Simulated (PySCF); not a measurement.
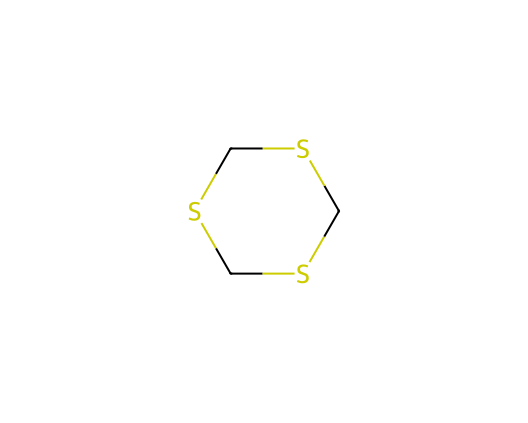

Source: calculation with PySCF.

2D structure.

Write the SMILES.

C1SCSCS1

What is the molecular formula?

C3H6S3.

An optimisation with PBE0-D3(BJ)/def2-SVP gave a structure of which point group?

C3v.

Timing: the PBE0-D3(BJ)/def2-SVP geometry optimisation behind this (12 atoms in its input) took 17 s (wall time) on one thread of AMD EPYC 9R14, with a peak memory of 0.5 GiB. The host was shared with other jobs.
